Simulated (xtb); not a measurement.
## Geometry relaxation of C2H6ClOSi (part 1 of 3)

The run: geometry relaxation of C2H6ClOSi, multiplicity 2. Method and program: GFN2-xTB (xtb 6.7.1).

The geometry: force field.

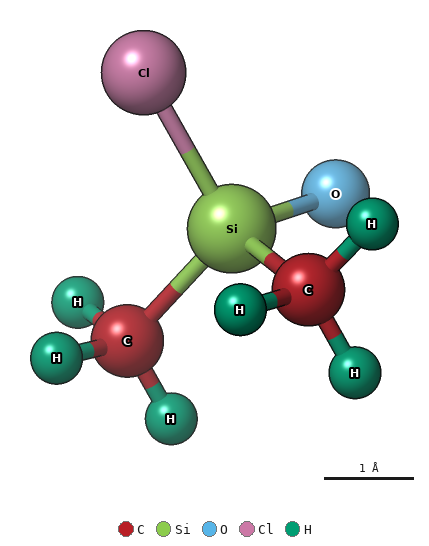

The starting structure (ball-and-stick view, seen at a tilt).

## Summary

- outcome: converged
- electrons treated: 31
- total energy: −17.697254 hartree
- dispersion energy: −0.007081 hartree
- basis functions: 38
- dipole moment: 4.77 D
- hardware: 1 thread of Intel Xeon @ 2.90GHz (Ice Lake), 16 GiB of memory available, shared host
- peak memory: 0.071 GiB

## Input file (input.sdf)
```

     RDKit          3D

 11 10  0  0  0  0  0  0  0  0999 V2000
   -1.4531    0.2724    0.3682 C   0  0  0  0  0  0  0  0  0  0  0  0
    0.0991    0.3468   -0.5981 Si  0  0  0  0  0  4  0  0  0  0  0  0
    1.3068   -0.7778    0.2138 C   0  0  0  0  0  0  0  0  0  0  0  0
   -0.1017   -0.1725   -2.2079 O   0  0  0  0  0  1  0  0  0  0  0  0
    0.8574    2.2958   -0.6474 Cl  0  0  0  0  0  0  0  0  0  0  0  0
   -1.3209    0.6778    1.3940 H   0  0  0  0  0  0  0  0  0  0  0  0
   -2.2096    0.9909   -0.1295 H   0  0  0  0  0  0  0  0  0  0  0  0
   -1.8616   -0.7006    0.3676 H   0  0  0  0  0  0  0  0  0  0  0  0
    1.5231   -0.4173    1.3087 H   0  0  0  0  0  0  0  0  0  0  0  0
    2.2954   -0.7585   -0.3153 H   0  0  0  0  0  0  0  0  0  0  0  0
    0.9306   -1.8140    0.2665 H   0  0  0  0  0  0  0  0  0  0  0  0
  2  1  1  0
  3  2  1  0
  4  2  1  0
  5  2  1  0
  6  1  1  0
  7  1  1  0
  8  1  1  0
  9  3  1  0
 10  3  1  0
 11  3  1  0
M  RAD  1   4   2
M  END
$$$$
```

## File detailed.inp
```
$chrg 0
$spin 1
$end
```

Command:
```bash
xtb input.sdf --json --opt --input detailed.inp --gfn 2 --parallel 1 | tee xtb.out
```

## The program's output
```
* xtb version 6.7.1
   ID    Z sym.   atoms
    1    6 C      1, 3
    2   14 Si     2
    3    8 O      4
    4   17 Cl     5
    5    1 H      6-11

           -------------------------------------------------
          |                Calculation Setup                |
           -------------------------------------------------

          program call               : xtb input.sdf --json --opt --input detailed.inp --gfn 2 --parallel 1
          coordinate file            : input.sdf
          omp threads                :                     1

           -------------------------------------------------
          |                 G F N 2 - x T B                 |
           -------------------------------------------------

      * Hamiltonian:
        H0-scaling (s, p, d)           1.850000    2.230000    2.230000
        zeta-weighting                 0.500000
      * Dispersion:
        s8                             2.700000
        a1                             0.520000
        a2                             5.000000
        s9                             5.000000
      * Repulsion:
        kExp                           1.500000    1.000000
        rExp                           1.000000
      * Coulomb:
        alpha                          2.000000
        third order                    shell-resolved
        anisotropic                    true
        a3                             3.000000
        a5                             4.000000
        cn-shift                       1.200000
        cn-exp                         4.000000
        max-rad                        5.000000

          ...................................................
          :                      SETUP                      :
          :.................................................:
          :  # basis functions                  38          :
          :  # atomic orbitals                  36          :
          :  # shells                           18          :
          :  # electrons                        31          :
          :  max. iterations                   250          :
          :  Hamiltonian                  GFN2-xTB          :
          :  restarted?                      false          :
          :  GBSA solvation                  false          :
          :  PC potential                    false          :
          :  electronic temp.          300.0000000     K    :
          :  accuracy                    1.0000000          :
          :  -> integral cutoff          0.2500000E+02      :
          :  -> integral neglect         0.1000000E-07      :
          :  -> SCF convergence          0.1000000E-05 Eh   :
          :  -> wf. convergence          0.1000000E-03 e    :
          :  Broyden damping             0.4000000          :
          :  net charge                          0          :
          :  unpaired electrons                  1          :
          ...................................................

 iter      E             dE          RMSdq      gap      omega  full diag
   1    -17.5772729 -0.175773E+02  0.670E+00    7.75       0.0  T
   2    -17.5857423 -0.846931E-02  0.602E+00    5.56       1.0  T
   3    -17.7567303 -0.170988E+00  0.333E+00    7.30       1.0  T
   4    -17.7447032  0.120270E-01  0.264E+00    6.59       1.0  T
   5    -17.7856482 -0.409450E-01  0.118E+00    6.86       1.0  T
   6    -17.7822183  0.342990E-02  0.896E-01    7.06       1.0  T
   7    -17.7879829 -0.576457E-02  0.436E-01    7.00       1.0  T
   8    -17.7882956 -0.312736E-03  0.183E-01    7.03       1.0  T
   9    -17.7883389 -0.432317E-04  0.136E-01    7.02       1.0  T
  10    -17.7884071 -0.681876E-04  0.674E-02    7.03       1.0  T
  11    -17.7884112 -0.413003E-05  0.360E-02    7.03       1.0  T
  12    -17.7884126 -0.141601E-05  0.257E-02    7.03       1.2  T
  13    -17.7884121  0.457869E-06  0.213E-02    7.04       1.4  T
  14    -17.7884162 -0.410354E-05  0.717E-03    7.03       4.2  T
  15    -17.7884164 -0.117859E-06  0.270E-03    7.03      11.2  T
  16    -17.7884164 -0.231517E-07  0.125E-03    7.03      24.2  T
  17    -17.7884164 -0.987009E-08  0.798E-04    7.03      37.8  T
  18    -17.7884164  0.120048E-08  0.766E-04    7.03      39.4  T

   *** convergence criteria satisfied after 18 iterations ***

         #    Occupation            Energy/Eh            Energy/eV
      -------------------------------------------------------------
         1        2.0000           -1.0530949             -28.6562
       ...           ...                  ...                  ...
        10        2.0000           -0.4650769             -12.6554
        11        2.0000           -0.4633690             -12.6089
        12        2.0000           -0.4598176             -12.5123
        13        2.0000           -0.4348281             -11.8323
        14        2.0000           -0.4338507             -11.8057
        15        1.9735           -0.4253904             -11.5755
        16        1.0265           -0.4185434             -11.3891 (HOMO)
        17                         -0.1601524              -4.3580 (LUMO)
        18                         -0.1333100              -3.6276
        19                         -0.1189307              -3.2363
        20                         -0.0163501              -0.4449
        21                         -0.0051475              -0.1401
       ...                                ...                  ...
        36                          0.6304814              17.1563
      -------------------------------------------------------------
                  HL-Gap            0.2583909 Eh            7.0312 eV
             Fermi-level           -0.3556573 Eh           -9.6779 eV

 SCC (total)                   0 d,  0 h,  0 min,  0.008 sec
 SCC setup                      ...        0 min,  0.000 sec (  0.846%)
 Dispersion                     ...        0 min,  0.000 sec (  0.529%)
 classical contributions        ...        0 min,  0.000 sec (  0.182%)
 integral evaluation            ...        0 min,  0.001 sec ( 13.074%)
 iterations                     ...        0 min,  0.005 sec ( 58.949%)
 molecular gradient             ...        0 min,  0.002 sec ( 25.169%)
 printout                       ...        0 min,  0.000 sec (  1.152%)

         :::::::::::::::::::::::::::::::::::::::::::::::::::::
         ::                     SUMMARY                     ::
         :::::::::::::::::::::::::::::::::::::::::::::::::::::
         :: total energy             -17.656025561642 Eh    ::
         :: gradient norm              0.200269550088 Eh/a0 ::
         :: HOMO-LUMO gap              7.031175050593 eV    ::
         ::.................................................::
         :: SCC energy               -17.788403591751 Eh    ::
         :: -> isotropic ES            0.051261080505 Eh    ::
         :: -> anisotropic ES          0.005480939785 Eh    ::
         :: -> anisotropic XC          0.001376959989 Eh    ::
         :: -> dispersion             -0.006933439572 Eh    ::
         :: repulsion energy           0.132378030110 Eh    ::
         :: add. restraining           0.000000000000 Eh    ::
         :: total charge               0.000000000000 e     ::
         :::::::::::::::::::::::::::::::::::::::::::::::::::::

      -----------------------------------------------------------
     |                   =====================                   |
     |                        A N C O P T                        |
     |                   =====================                   |
     |               Approximate Normal Coordinate               |
     |                Rational Function Optimizer                |
      -----------------------------------------------------------
      -----------------------------------------------------------
     |                   =====================                   |
     |                        A N C O P T                        |
     |                   =====================                   |
     |               Approximate Normal Coordinate               |
     |                Rational Function Optimizer                |
      -----------------------------------------------------------

          ...................................................
          :                      SETUP                      :
          :.................................................:
          :   optimization level            normal          :
          :   max. optcycles                   200          :
          :   ANC micro-cycles                  20          :
          :   degrees of freedom                27          :
          :.................................................:
          :   RF solver                   davidson          :
          :   write xtbopt.log                true          :
          :   linear?                        false          :
          :   energy convergence         0.5000000E-05 Eh   :
          :   grad. convergence          0.1000000E-02 Eh/α :
          :   maxmium RF displ.          1.0000000          :
          :   Hlow (freq-cutoff)         0.1000000E-01      :
          :   Hmax (freq-cutoff)         5.0000000          :
          :   S6 in model hess.         20.0000000          :
          ...................................................

generating ANC from exact Hessian ...
Using Lindh-Hessian (1995)
 Shifting diagonal of input Hessian by    4.7754871135273925E-003
 Lowest  eigenvalues of input Hessian
    0.000000    0.000000    0.000000    0.000000    0.000000    0.000000
    0.010000    0.010293    0.010672    0.011073    0.015784    0.029150
    0.030888    0.040087    0.041353    0.047175    0.066272    0.080079
 Highest eigenvalues
    0.887061    0.937740    1.009375    1.048949    1.168213    1.270593

........................................................................
.............................. CYCLE    1 ..............................
........................................................................

 iter      E             dE          RMSdq      gap      omega  full diag
   1    -17.7884164 -0.177884E+02  0.331E-04    7.03       0.0  T
   2    -17.7884164  0.147202E-08  0.409E-04    7.03      73.8  T
   3    -17.7884164 -0.157456E-08  0.323E-04    7.03      93.4  T
     SCC iter.                  ...        0 min,  0.001 sec
     gradient                   ...        0 min,  0.002 sec
 * total energy  :   -17.6560256 Eh     change       -0.4191890E-08 Eh
   gradient norm :     0.2002656 Eh/α   predicted     0.0000000E+00 (-100.00%)
   displ. norm   :     0.2254327 α      lambda       -0.3634587E-01
   maximum displ.:     0.1301905 α      in ANC's #27, #18, #21, ...

........................................................................
.............................. CYCLE    2 ..............................
........................................................................

 iter      E             dE          RMSdq      gap      omega  full diag
   1    -17.8274381 -0.178274E+02  0.776E-01    7.45       0.0  T
   2    -17.8252891  0.214898E-02  0.672E-01    7.41       1.0  T
   3    -17.8265121 -0.122295E-02  0.597E-01    7.47       1.0  T
   4    -17.8281490 -0.163687E-02  0.170E-01    7.43       1.0  T
   5    -17.8282402 -0.912323E-04  0.120E-01    7.45       1.0  T
   6    -17.8281994  0.407476E-04  0.904E-02    7.46       1.0  T
   7    -17.8282646 -0.651354E-04  0.258E-02    7.44       1.2  T
   8    -17.8282693 -0.473592E-05  0.897E-03    7.45       3.4  T
   9    -17.8282698 -0.524830E-06  0.472E-03    7.45       6.4  T
  10    -17.8282698 -0.157326E-07  0.222E-03    7.45      13.6  T
  11    -17.8282699 -0.300480E-07  0.798E-04    7.45      37.8  T
  12    -17.8282699 -0.218209E-08  0.478E-04    7.45      63.1  T
     SCC iter.                  ...        0 min,  0.003 sec
     gradient                   ...        0 min,  0.002 sec
 * total energy  :   -17.6844685 Eh     change       -0.2844290E-01 Eh
   gradient norm :     0.1223238 Eh/α   predicted    -0.1909649E-01 ( -32.86%)
   displ. norm   :     0.2902046 α      lambda       -0.2975199E-01
   maximum displ.:     0.2124610 α      in ANC's #27, #5, #21, ...

........................................................................
.............................. CYCLE    3 ..............................
........................................................................
```

The xtb run behind this (11 atoms in its input) took 0.1 s of wall time on one thread of Intel Xeon Platinum 8375C (Ice Lake). The machine was shared with other jobs.
